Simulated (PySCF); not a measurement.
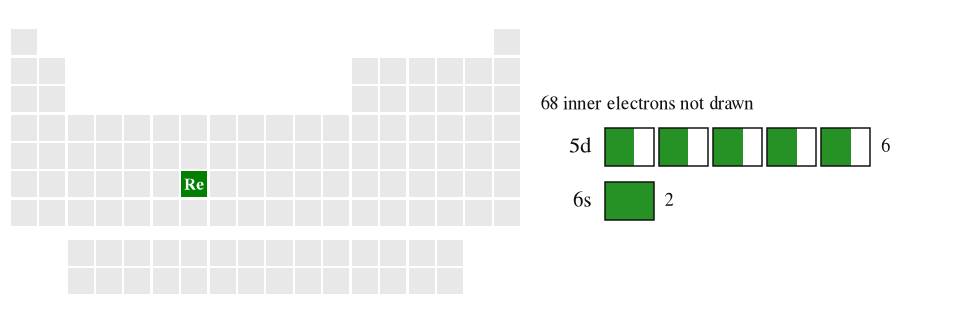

*Left, the place of rhenium in the periodic table; right, the outer shells of the nominal configuration: a box for each of the 2l + 1 orbitals, shaded by the share of the shell that is filled, with the electron count at the right.*

# Atomic calculation, with input and output: Re⁻

- system: Re⁻, configuration 1s2 2s2 2p6 3s2 3p6 3d10 4s2 4p6 4d10 4f14 5s2 5p6 5d6 6s2, multiplicity 5.
- method: unrestricted BLYP, x2c-TZVPPall plus 1 even-tempered diffuse shell per l, spin-free X2C-1e, Gaussian nucleus (PySCF)

## Input file
```python
from pyscf import gto, scf, dft, mp, cc
import basis_set_exchange as bse
mol = gto.M(atom="Re 0 0 0", charge=-1, spin=4, symmetry="D2h",
            basis=gto.basis.parse(bse.get_basis("x2c-TZVPPall", elements=["Re"], fmt="nwchem", augment_diffuse=1)),
            nucmod="G")
mf = dft.UKS(mol, xc="BLYP").sfx2c1e()
mf.irrep_nelec = {'Ag': (12, 10), 'B1g': (3, 3), 'B2g': (3, 2), 'B3g': (3, 2), 'Au': (1, 1), 'B1u': (6, 6), 'B2u': (6, 6), 'B3u': (6, 6)}
mf.kernel()
```

The script is an equivalent of what the driver set up; the driver started from orbitals of its own, so the log can be shorter than this script's would be, and it computed the properties (radii, ⟨L²⟩, response) afterwards. It held the occupations shell by shell, which the script's counts by irreducible representation don't always enforce.

## Log (extracts)
```
damping factor = 0
level_shift factor = 0
DIIS = <class 'pyscf.scf.diis.CDIIS'>
diis_start_cycle = 1
diis_space = 10
diis_damp = 0
SCF conv_tol = 1e-09
SCF conv_tol_grad = None
number electrons alpha = 40  beta = 36
XC functionals = BLYP
    A. D. Becke.,  Phys. Rev. A 38, 3098 (1988)
    C. Lee, W. Yang, and R. G. Parr.,  Phys. Rev. B 37, 785 (1988)
    B. Miehlich, A. Savin, H. Stoll, and H. Preuss.,  Chem. Phys. Lett. 157, 200 (1989)
cycle= 1 E= -16694.5089274803  delta_E= -0.045  |g|= 0.403  |ddm|= 1.03
cycle= 2 E= -16694.4280829178  delta_E= 0.0808  |g|= 0.687  |ddm|= 0.731
cycle= 3 E= -16694.4917947909  delta_E= -0.0637  |g|= 0.225  |ddm|= 0.938
cycle= 4 E= -16694.5287867505  delta_E= -0.037  |g|= 0.0189  |ddm|= 0.506
cycle= 5 E= -16694.5291162804  delta_E= -0.00033  |g|= 0.0122  |ddm|= 0.0943
cycle= 6 E= -16694.5292441865  delta_E= -0.000128  |g|= 0.00222  |ddm|= 0.0225
cycle= 7 E= -16694.5292487852  delta_E= -4.6e-06  |g|= 0.00043  |ddm|= 0.00701
cycle= 8 E= -16694.5292489273  delta_E= -1.42e-07  |g|= 0.000151  |ddm|= 0.000621
cycle= 9 E= -16694.5292489451  delta_E= -1.79e-08  |g|= 2.86e-05  |ddm|= 0.000278
cycle= 10 E= -16694.5292489458  delta_E= -6.73e-10  |g|= 1.09e-06  |ddm|= 5.94e-05
converged SCF energy = -16694.5292489458  <S^2> = 6.0805024  2S+1 = 5.0320979
```

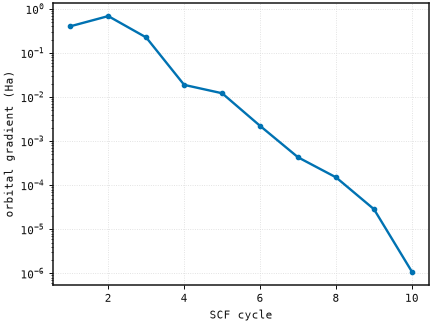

*Convergence: orbital gradient against the SCF cycle.*

The residual falls almost steadily, with no more than small rises or pauses. It goes from 0.40 to 1.1×10⁻⁶ in 10 steps.

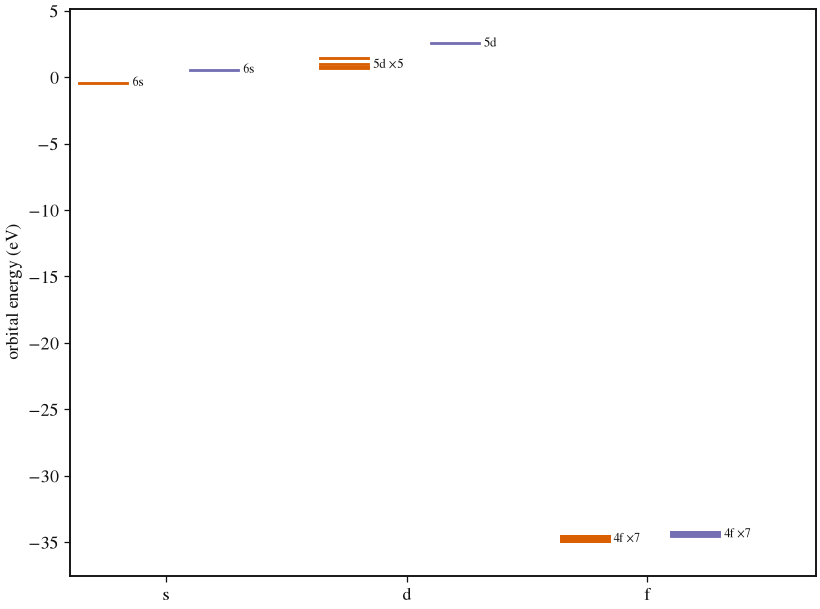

*Orbital energies of the mean field, from the top down to −34.9 eV, by angular momentum, α spin at the left of each column and β at the right; ×n counts the orbitals under one label. Empty levels that the record names by l alone aren't drawn.*

The highest filled orbital is 5d β at 2.55 eV, the lowest empty one p α at 2.46 eV. A filled level above zero isn't a property of the atom (see the remarks).

## Summary

```
      quantity                                        value
       outcome  converged; a filled orbital lies above zero
  total energy                          −16694.5292 hartree
          ⟨S²⟩                                        6.081
          ⟨L²⟩                                         6.04
SCF iterations                                           10
      hardware                    1 CPU thread, shared host
      CPU time                      9.5 s (integrals apart)
```

## Remarks

The highest filled orbital (5d, 2.55 eV) lies above zero. That is common for anions, where the functional's self-interaction leaves the outer electrons unbound; only the finite basis holds them, so such levels depend on it. The driver held the occupations shell by shell, and empty p levels lie below the filled 5d.
